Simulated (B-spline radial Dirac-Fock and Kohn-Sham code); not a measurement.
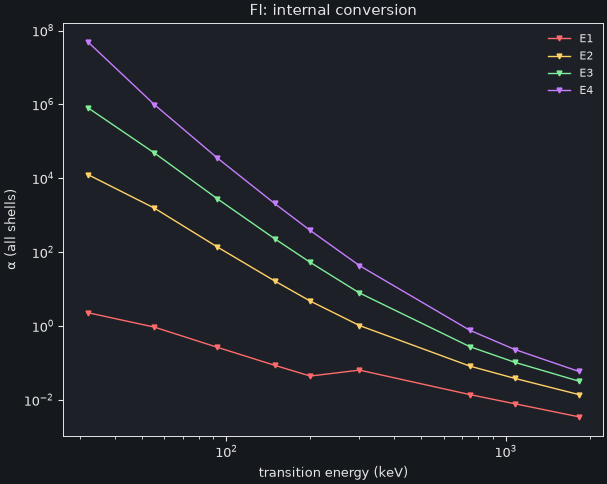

Total internal conversion coefficients against transition energy, at the marked points and joined by straight lines (also across edges). The total sums all shells and leaves out internal pair formation. It refers to flerovium (Z = 114). Computed with a radial B-spline solver: a Dirac–Hartree–Slater potential of the neutral atom, no hole, surface-current nucleus.

Question: Above what energy does an E1 transition emit more photons than conversion electrons?

Answer: Between 32.0 and 55.3 keV, where α drops through 1.

Question: How do the multipoles rank at 1830 keV?

Answer: E4 (0.0592), E3 (0.0324), E2 (0.0140), E1 (0.00350).
